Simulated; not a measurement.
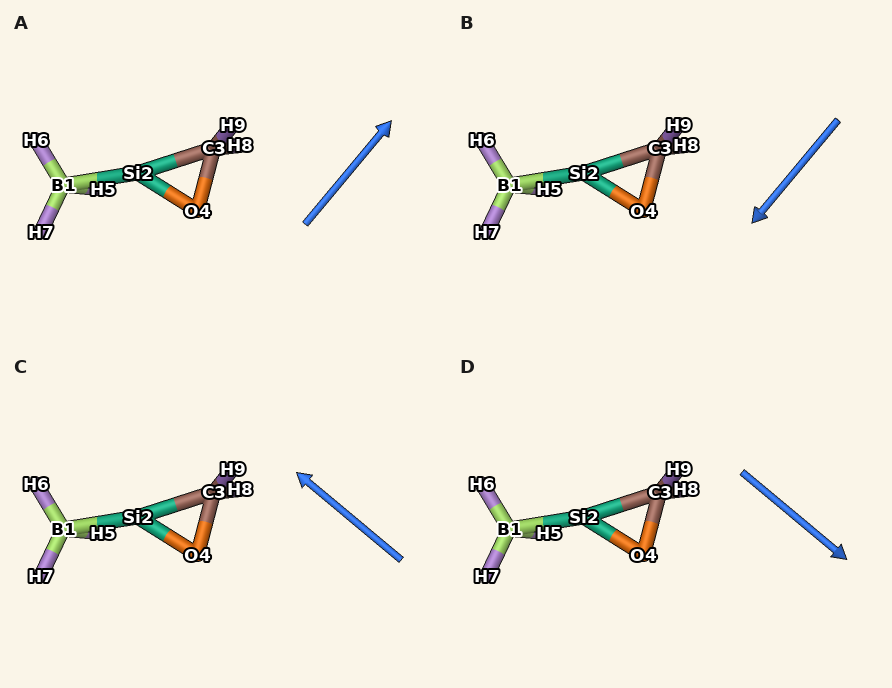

The same molecule four times, each with an arrow. The geometry was computed by an optimisation with PBE0-D4/def2-TZVP. No frequency run is at hand to confirm it as a minimum. Level of theory: RKS PBE0-D4/def2-TZVP.

Which arrow points along the dipole moment, from the negative to the positive end?

A. The dipole moment is 2.18 D; it points from the side of H7 to the side of H9 (the outermost atoms at the two ends).

Timing: the PBE0-D4/def2-TZVP run behind this (9 atoms in its input) needed 37 s (wall time) on 2 threads of Arm Neoverse V2. The host was shared, so the time is rough. The program was a development build.
